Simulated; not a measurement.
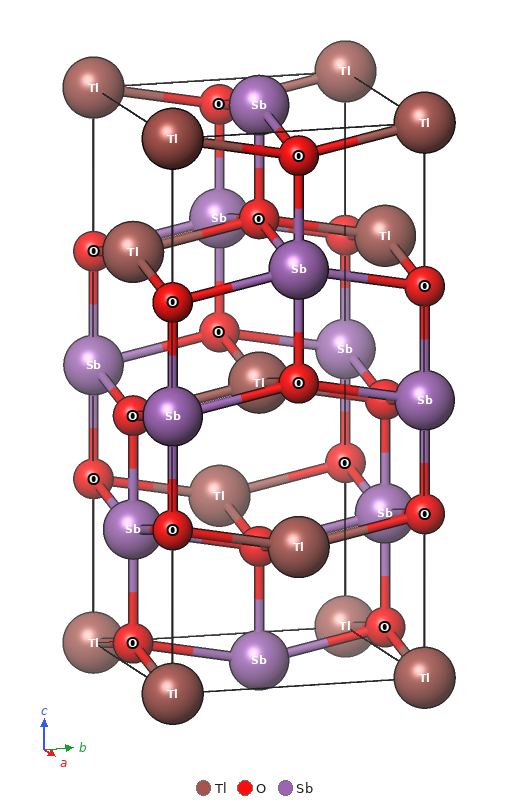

Figure: ball-and-stick view slightly off an axis. The outline marks the conventional unit cell.

TlSbO2, space group I4_1/amd (No. 141), a = 5.060 Å, b = 5.060 Å, c = 10.862 Å, α = 90.00°, β = 90.00°, γ = 90.00°. Origin of the cell: a structure type filled with these elements by a generator (whether the compound takes this form wasn't checked). Earlier steps of the study may have refined or changed the cell and positions. The program was used for an electronic-structure calculation on it.

This one geometry was computed with an electronic-structure code (DFT, plane waves, PAW) at three levels of theory: r2SCAN, PBE with spin-orbit coupling and PBE. It was relaxed beforehand with r2SCAN.

Which level gives the highest pressure at this volume, and what does that say about its equilibrium volume?

Answer. Highest: PBE with spin-orbit coupling (2.4 GPa) and PBE (2.7 GPa), which points to the largest equilibrium volume. Lowest, with the smallest volume: r2SCAN (0.0 GPa). Levels within 0.5 GPa of each other can't be told apart.

How does the band gap change with the level of theory?

Answer. PBE with spin-orbit coupling: a metal; PBE: a metal; r2SCAN: a gap of 0.11 eV, indirect.

Collect the results in a table.

Answer.
| level | cutoff (eV) | k-mesh of the run's cell | gap (eV) | pressure (GPa) |
| --- | --- | --- | --- | --- |
| r2SCAN | 500 | 8×8×8 | 0.11 | 0.0 |
| PBE with spin-orbit coupling | 420 | 8×8×8 | metal | 2.4 |
| PBE | 420 | 8×8×8 | metal | 2.7 |

Gaps are taken on the k-mesh, the band path or extra points of each run.

Time and hardware: 3 timed runs behind this (inputs of 8 atoms) needed 13 to 32 s of wall time each, on 2 threads of AMD EPYC 7R13 (Zen 3), plus one NVIDIA H100 GPU for one of the runs. Among them: PBE band structure, 13 s on 2 threads; r2SCAN single point, 18 s on 2 threads. This isn't a like-for-like benchmark. The hosts were shared, so the times are rough. The program was a development build.
